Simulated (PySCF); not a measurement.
# SnCl2 (SMILES [Cl][Sn][Cl]) at CCSDT/STO-3G

Aim: the vertical singlet–triplet gap of SnCl2 at CCSDT/STO-3G, from 2 runs. 

The calculation is run with PySCF 2.14.0.

12 further runs of the same task are left out: 3 that didn't finish, 9 set aside as unsound or not needed.

**1. The structure to begin with**

SnCl2: 3 atoms, total charge 0, spin state singlet. As SMILES, `[Cl][Sn][Cl]`. Geometry: relaxed at PBE0-D4/def2-TZVP.

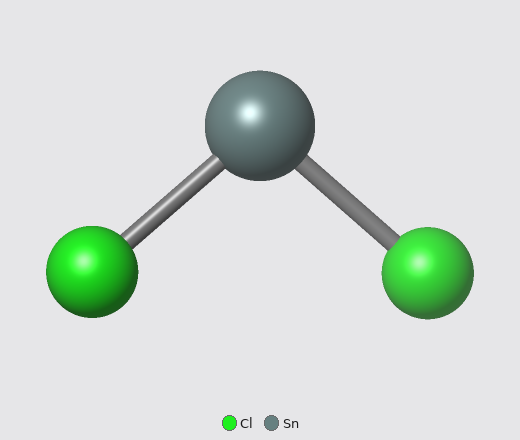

The structure, seen from a chosen angle (chlorine green, tin teal).

**2. The energy at CCSDT/STO-3G**

File calc.py:

```python
from pyscf import gto, scf, cc

system = gto.M(
    atom='''
Cl     2.181122     2.306789     1.428633
Sn    -1.505923     0.980579    -0.711671
Cl    -0.695797    -3.410011    -0.741906
''',
    charge=0,
    spin=0,
    verbose=3,
    unit='bohr',
    basis='sto-3g',
    max_memory=1860,
)

calc0 = scf.RHF(system)
calc0.conv_tol = 1e-10
calc0.kernel()
if not calc0.converged:
    calc0 = calc0.newton().run(calc0.mo_coeff, calc0.mo_occ)

mycc = cc.CCSDT(calc0, frozen=28)
mycc.kernel()
e_tot = mycc.e_tot
print(f'total energy: {e_tot:.8f} hartree')
```

Started as:

```sh
$ OMP_NUM_THREADS=1 python calc.py
```

The log of the run:

```text
converged SCF energy = -6872.58802420213
_make_eris_incore_RCCSDT

WARN: A large `blksize` is being used, which may cause large memory consumption
      for storing contraction intermediates. If memory is sufficient, consider using
      `pyscf.cc.rccsdt_highm.RCCSDT` instead.

RCCSDT converged
E(RCCSDT) = -6872.633015600881   E_corr = -0.04499139874900882
E_corr(same-spin) = -0.00528381544352475
E_corr(oppo-spin) = -0.0397075833054841
total energy: -6872.63301560 hartree
```

Run time: 1.1 s. Hardware: 1 thread of AMD EPYC 9R45 (Zen 5), shared host; peak memory 0.11 GiB.

**3. The triplet**

File run.py:

```python
from pyscf import gto, scf, cc

mol = gto.M(
    atom='''
Cl     1.154200     1.220700     0.756000
Sn    -0.796900     0.518900    -0.376600
Cl    -0.368200    -1.804500    -0.392600
''',
    basis='sto-3g',
    max_memory=1860,
    verbose=4,
    spin=2,
)

calc0 = scf.UHF(mol)
calc0.conv_tol = 1e-10
calc0.kernel()
if not calc0.converged:
    calc0 = calc0.newton().run(calc0.mo_coeff, calc0.mo_occ)

mycc = cc.CCSDT(calc0, frozen=28)
mycc.kernel()
e_final = mycc.e_tot
print(f'total energy: {e_final:.8f} hartree')
```

Started as:

```sh
$ OMP_NUM_THREADS=1 python run.py
```

The log of the run:

```text
PySCF version 2.14.0

[INPUT] num. atoms = 3
[INPUT] num. electrons = 84
[INPUT] charge = 0
[INPUT] spin (= nelec alpha-beta = 2S) = 2
[INPUT] symmetry False subgroup None
[INPUT] Mole.unit = angstrom
[INPUT] Symbol           X                Y                Z      unit          X                Y                Z       unit  Magmom
[INPUT]  1 Cl     1.154200000000   1.220700000000   0.756000000000 AA    2.181121892973   2.306788680257   1.428632950171 Bohr   0.0
[INPUT]  2 Sn    -0.796900000000   0.518900000000  -0.376600000000 AA   -1.505922748666   0.980578886037  -0.711670858511 Bohr   0.0
[INPUT]  3 Cl    -0.368200000000  -1.804500000000  -0.392600000000 AA   -0.695797159065  -3.410010791778  -0.741906476504 Bohr   0.0

nuclear repulsion = 423.522351831536
number of shells = 21
number of NR pGTOs = 135
number of NR cGTOs = 45
basis = sto-3g
ecp = {}

[... 20 lines left out ...]
WARN: HOMO -0.335714805481473 >= LUMO -0.560835407469862
[... 46 lines left out ...]
converged SCF energy = -6872.53626240316  <S^2> = 2.0031561  2S+1 = 3.0021033
[... 17 lines left out ...]
WARN: A large `blksize_v_aaa` is being used, which may cause large memory consumption
[... 3 lines left out ...]
WARN: A large `blksize_v_aab` is being used, which may cause large memory consumption
[... 7 lines left out ...]
Init t2, MP2 energy = -0.0182975176656366
[... 16 lines left out ...]
UCCSDT converged
[... 3 lines left out ...]
total energy: -6872.56317055 hartree
```

Run time: 1.3 s. Hardware: 1 thread of AMD EPYC 9R45 (Zen 5), shared host; peak memory 0.12 GiB.

**4. What came out**

Level: CCSDT/STO-3G, 28 core orbitals frozen.

| quantity | value |
| --- | --- |
| singlet: total energy | -6872.63302 Eh |
| singlet: dipole moment (Hartree–Fock density) | 3.75 D |
| singlet: HOMO energy (Hartree–Fock orbitals) | -7.10 eV |
| singlet: LUMO energy (Hartree–Fock orbitals) | 2.76 eV |
| singlet: HOMO–LUMO gap (Hartree–Fock orbitals) | 9.86 eV |
| singlet: correlation energy (28 core orbitals frozen) | -45.0 mEh |
| singlet: T1 diagnostic | 0.010 |
| triplet: total energy | -6872.56317 Eh |
| triplet: dipole moment (Hartree–Fock density) | 5.88 D |
| triplet: HOMO energy (Hartree–Fock orbitals) (highest over α and β) | -5.71 eV |
| triplet: LUMO energy (Hartree–Fock orbitals) (lowest over α and β) | 1.40 eV |
| triplet: correlation energy (28 core orbitals frozen) | -26.9 mEh |
| triplet: ⟨S²⟩ of the reference determinant | 2.003 |
| triplet: T1 diagnostic | 0.008 |
| vertical energy of the triplet above the singlet | 1.901 eV |

In words: At this shape the triplet lies 1.90 eV (183 kJ/mol) above the singlet. In a minimal basis such a difference can be off by several eV, whatever the method. Relativity is left out (singlet) although the molecule holds a heavy atom. Mulliken charges (triplet) of the mean-field density run from -0.41 on Cl1 to +0.83 on Sn2. Relativity is left out (triplet) although the molecule holds a heavy atom.
